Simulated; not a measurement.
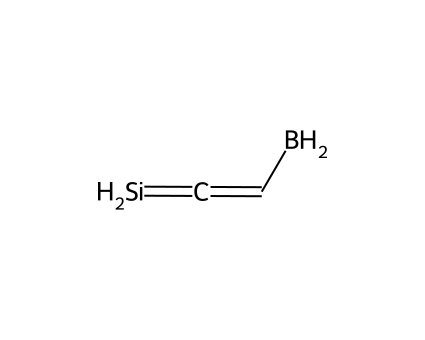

The computed structure is the end point of a PBE0-D4/def2-TZVP optimisation. No frequency run is at hand to confirm it as a minimum. Properties computed with RKS PBE0-D4/def2-TZVPP.

Give the HOMO energy (Kohn–Sham orbital) at this level.

−6.34 eV.

Estimate the dispersion correction.

−14.2 kJ/mol.

Estimate the LUMO energy (Kohn–Sham orbital).

−2.46 eV.

Time and hardware: the PBE0-D4/def2-TZVPP run behind this (9 atoms in its input) needed 6.5 s of wall time on 2 threads of Intel Xeon at 2.5 GHz. The host was shared with other jobs. The program was a development build.
